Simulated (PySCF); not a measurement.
# C₂H₁₅AgN₅ (+2): ligand-field states

Aim: compute the ligand-field states of C₂H₁₅AgN₅ (+2) (`CC#[N]->[Ag+2](<-[NH3])(<-[NH3])(<-[NH3])<-[NH3]`).

Computed with PySCF 2.14.0 and routines of our own; the level stands in each step. Atoms count from 0.

## 1. The system as given

23 atoms, charge 2, states of the metal's open shell are computed; geometry from: GFN2-xTB, shaken.

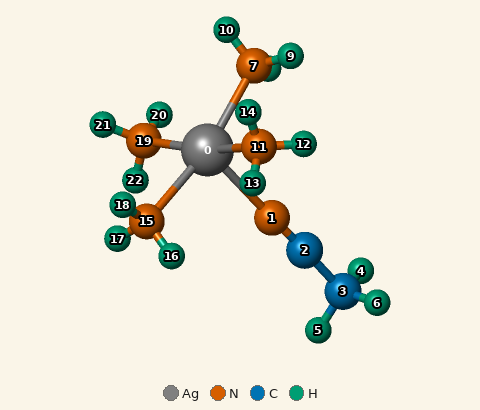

The starting geometry (silver grey, nitrogen orange, carbon blue, hydrogen teal); sticks join atoms by distance alone.

## 2. Geometry optimisation at B3LYP-D3(BJ)/def2-SVP

The job: settings as JSON, then the geometry in Å.

```
{"job": {"xc": "B3LYP", "basis": "def2-SVP", "d3": "d3bj", "grid": 1, "maxiter": 40, "kind": "geom"}, "charge": 2, "metal": "Ag", "open_shell": "d9"}
Ag     0.007510     0.003310    -0.990000
N     -0.013820    -0.006400     1.386790
C     -0.007090     0.022160     2.541680
C     -0.029260     0.010280     3.969200
H      0.866110    -0.522600     4.340180
H     -0.899900    -0.529800     4.318280
H     -0.052200     1.008730     4.303780
N      2.284450    -0.024370    -1.224790
H      2.731180    -0.600840    -0.566930
H      2.691370     0.917440    -1.117930
H      2.561780    -0.355550    -2.154390
N     -0.013150     2.292510    -1.219190
H      0.633230     2.725770    -0.550990
H     -0.919210     2.683320    -1.031960
H      0.263130     2.586690    -2.114320
N     -2.295210     0.016480    -1.235930
H     -2.723640     0.653830    -0.551680
H     -2.705320    -0.912550    -1.087000
H     -2.565640     0.323930    -2.163190
N      0.018800    -2.257120    -1.220560
H      0.924450    -2.696120    -1.026450
H     -0.284670    -2.591830    -2.144430
H     -0.620970    -2.695970    -0.572430
```

Run with:

```console
> OMP_NUM_THREADS=1 python lf_run.py task.json out
```

One launch serves the whole session: the jobs run in the order shown.

Output:

```text
step   0  E = -505.26747013  max force = 0.037875
step   1  E = -505.27519704  max force = 0.005424
step   2  E = -505.27558047  max force = 0.004247
step   3  E = -505.27581162  max force = 0.002569
step   4  E = -505.27587603  max force = 0.001746
step   5  E = -505.27596029  max force = 0.000986
step   6  E = -505.27599274  max force = 0.000369
step   7  E = -505.27601142  max force = 0.000420
step   8  E = -505.27602851  max force = 0.000584
step   9  E = -505.27605476  max force = 0.000705
step  10  E = -505.27608945  max force = 0.000679
step  11  E = -505.27613244  max force = 0.000767
step  12  E = -505.27618422  max force = 0.000712
step  13  E = -505.27623450  max force = 0.000729
step  14  E = -505.27626972  max force = 0.000716
step  15  E = -505.27630327  max force = 0.000944
step  16  E = -505.27633244  max force = 0.000777
step  17  E = -505.27635637  max force = 0.000746
step  18  E = -505.27637219  max force = 0.000536
step  19  E = -505.27638099  max force = 0.000327
optimisation converged
```

Run time: 15 min. Hardware: 1 thread of Arm Neoverse V1, shared host; peak memory 0.88 GiB.

Relaxation path:

```
step  energy from step 0 (eV)  largest force component (eV/Å)
   0                   0.0000                          1.9476
   1                  -0.2103                          0.2789
   2                  -0.2207                          0.2184
   3                  -0.2270                          0.1321
   4                  -0.2287                          0.0898
   5                  -0.2310                          0.0507
   6                  -0.2319                          0.0190
   7                  -0.2324                          0.0216
   8                  -0.2329                          0.0300
   9                  -0.2336                          0.0363
  10                  -0.2345                          0.0349
  11                  -0.2357                          0.0394
  12                  -0.2371                          0.0366
  13                  -0.2385                          0.0375
  14                  -0.2394                          0.0368
  15                  -0.2404                          0.0485
  16                  -0.2412                          0.0400
  17                  -0.2418                          0.0384
  18                  -0.2422                          0.0276
  19                  -0.2425                          0.0168
```

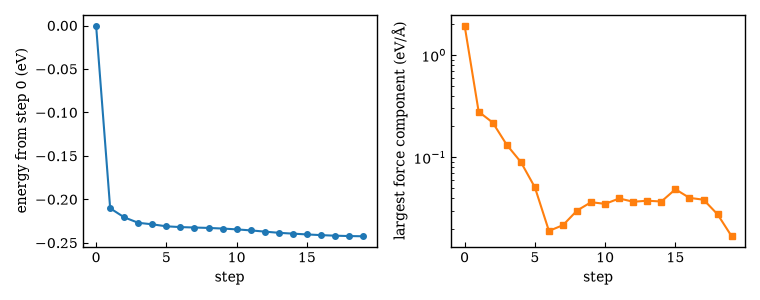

Energy and largest force along the relaxation.

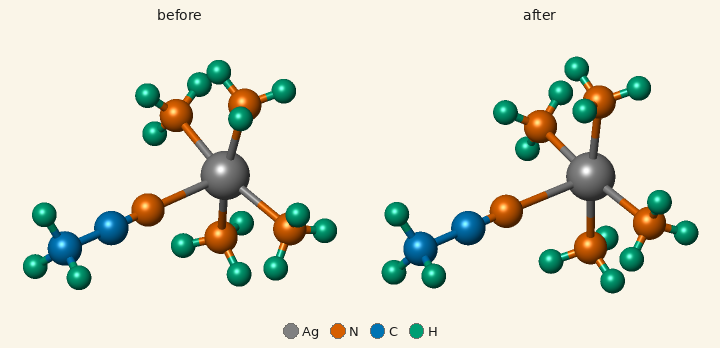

Before and after, at one scale.

Close pairs (by a distance rule), those that changed most:

```
   bond  before (Å)  after (Å)  change (Å)
 Ag0–N1       2.377      2.540      +0.163
Ag0–N15       2.316      2.258      -0.058
  C3–H6       1.053      1.101      +0.048
Ag0–N11       2.301      2.257      -0.044
N11–H14       0.982      1.025      +0.044
  N7–H8       0.982      1.025      +0.043
 Ag0–N7       2.289      2.258      -0.031
  C2–C3       1.428      1.454      +0.026
```

The end geometry stands in the next job.

```
                         at the end point                value
  point group (found at 0.08 Å tolerance)                   C1
rotational constants (GHz, main isotopes)  1.339, 0.668, 0.668
                                     ⟨S²⟩                0.753
```

## 3. Ligand-field states: state-averaged CASSCF

The job: settings as JSON, then the geometry in Å.

```
{"job": {"kind": "lf", "basis": {"metal": "x2c-TZVPall", "ligand": "x2c-SVPall"}, "nevpt": true, "tol": 5}, "charge": 2, "metal": "Ag", "open_shell": "d9"}
Ag     0.000000     0.000000     0.000000
N     -0.003663    -0.000620     2.539966
C      0.005878     0.022888     3.699188
C      0.014915     0.046756     5.152903
H      0.915842    -0.460453     5.531644
H     -0.876874    -0.469162     5.541639
H      0.011533     1.087438     5.512842
N      2.254254    -0.001111    -0.125194
H      2.644737    -0.477672     0.694095
H      2.660344     0.939203    -0.127543
H      2.621146    -0.473283    -0.958016
N     -0.000175     2.253236    -0.125731
H      0.520677     2.646431     0.664594
H     -0.939112     2.659676    -0.076483
H      0.425125     2.617946    -0.984598
N     -2.254209    -0.001094    -0.121926
H     -2.644435     0.487045     0.690496
H     -2.657397    -0.942558    -0.107772
H     -2.624682     0.456209    -0.961490
N     -0.000158    -2.253494    -0.125193
H      0.938922    -2.660602    -0.085472
H     -0.435404    -2.619520    -0.978334
H     -0.512167    -2.644313     0.672118
```

Method: state-averaged CASSCF of the metal d shell, SC-NEVPT2 on the averaged canonical orbitals, state-interaction spin-orbit coupling.

Output:

```text
basis functions 236, electrons 107, active (9e, 5o)
stage 1: DIIS on the effective Fock matrix, level shift 0.30
cycle   1  E = -5668.2501444218  dE = -5.668e+03  max|g| = 1.280e+00
cycle   2  E = -5668.8620580321  dE = -6.119e-01  max|g| = 6.089e-01
cycle   3  E = -5668.8694999888  dE = -7.442e-03  max|g| = 3.535e-01
cycle   4  E = -5668.9406166320  dE = -7.112e-02  max|g| = 6.231e-02
cycle   5  E = -5668.9273916567  dE =  1.322e-02  max|g| = 3.161e-02
cycle   6  E = -5668.9516397252  dE = -2.425e-02  max|g| = 6.036e-02
cycle   7  E = -5668.9743029631  dE = -2.266e-02  max|g| = 5.724e-02
cycle   8  E = -5668.9899600638  dE = -1.566e-02  max|g| = 3.031e-02
cycle   9  E = -5668.9957427116  dE = -5.783e-03  max|g| = 1.960e-02
cycle  10  E = -5668.9938609916  dE =  1.882e-03  max|g| = 2.349e-02
cycle  11  E = -5668.9956727429  dE = -1.812e-03  max|g| = 6.938e-03
cycle  12  E = -5668.9958235622  dE = -1.508e-04  max|g| = 6.180e-03
cycle  13  E = -5668.9958117588  dE =  1.180e-05  max|g| = 5.547e-03
cycle  14  E = -5668.9946580103  dE =  1.154e-03  max|g| = 1.242e-02
cycle  15  E = -5668.9874584284  dE =  7.200e-03  max|g| = 2.710e-02
cycle  16  E = -5668.9593449415  dE =  2.811e-02  max|g| = 4.789e-02
cycle  17  E = -5668.9142957685  dE =  4.505e-02  max|g| = 8.768e-02
stage 2: quasi-Newton rotations from the point of smallest gradient
cycle  19  E = -5668.9961963451  dE = -3.846e-04  max|g| = 3.000e-03
cycle  20  E = -5668.9963527919  dE = -1.564e-04  max|g| = 5.120e-03
cycle  21  E = -5668.9963658369  dE = -1.305e-05  max|g| = 1.815e-03
cycle  22  E = -5668.9963676548  dE = -1.818e-06  max|g| = 1.422e-04
cycle  23  E = -5668.9963678709  dE = -2.161e-07  max|g| = 1.279e-04
cycle  24  E = -5668.9963679172  dE = -4.627e-08  max|g| = 8.178e-05
cycle  25  E = -5668.9963679284  dE = -1.119e-08  max|g| = 1.628e-05
cycle  26  E = -5668.9963679297  dE = -1.379e-09  max|g| = 5.800e-06
converged average energy = -5668.9963679297

 mult deg   label        CASSCF/cm-1   NEVPT2/cm-1
   2   1   2D                  0.0           0.0
   2   1   2D              14648.5       19196.8
   2   1   2D              17619.5       24229.3
   2   2   2D              19023.0       25450.1

spin-orbit levels / cm-1
      0.00  x2  2D 0.99
  18806.88  x2  2D 0.93 2D 0.07
  23365.20  x2  2D 0.56 2D 0.44
  25946.49  x2  2D 0.56 2D 0.44
  27017.50  x2  2D 0.93 2D 0.07
```

It took 36 s on 1 thread of Arm Neoverse V1, shared host; peak memory 0.76 GiB.

Warnings kept with the result: strongly covalent, metal-shell active space is small for this complex.

Key values:

```
             quantity      value
spin-orbit constant ζ  1678 cm⁻¹
```

Powder susceptibility:

```
T (K)  χT (cm³ K/mol)  μ(eff)
    2           0.455    1.91
    5           0.455    1.91
   10           0.455    1.91
   20           0.456    1.91
   30           0.456    1.91
   50           0.456    1.91
   75           0.457    1.91
  100           0.458    1.91
  150           0.459    1.92
  200           0.461    1.92
  250           0.462    1.92
  300           0.463    1.93
```

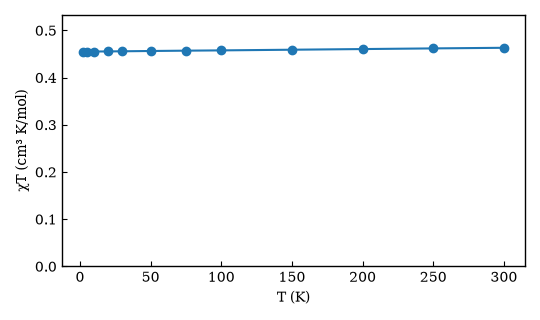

χT against temperature.

The fields below are evaluated on a grid from the run's orbitals.

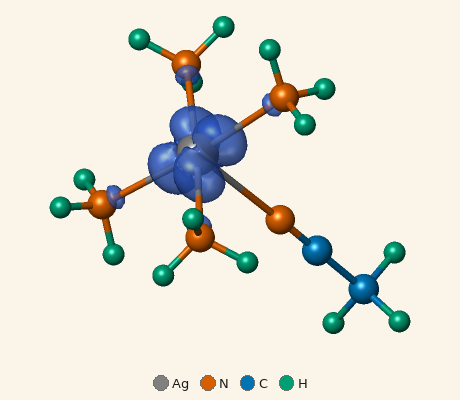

Spin density at ±0.08 e/Å³ (alpha excess blue, beta excess red).

In these pictures sticks join atoms by distance alone, so bonds to metals can be missing or extra.

## 4. Results

```
                                                                 quantity                 value
                                                              point group                    C1
                                     rotational constants (main isotopes)  1.34, 0.67, 0.67 GHz
                    spin-orbit constant ζ (step 3, state-averaged CASSCF)             1678 cm⁻¹
ground multiplicity, μ(eff) at 300 K (step 3, 5 donors at 2.26 to 2.54 Å)            2, 1.93 μB
```

In words: Relaxing lowered the energy by 0.242 eV in 19 steps; the close pair that moved most is Ag0–N1, from 2.377 to 2.540 Å. No frequency check was run at this level, so the end point may be a saddle. In step 3, χT goes from 0.46 at 2 K to 0.46 cm³ K/mol at 300 K: nearly flat, so one level governs the whole range. The bonding is strongly covalent, and an active space of the metal's shell alone is small for it, so these values are rough.
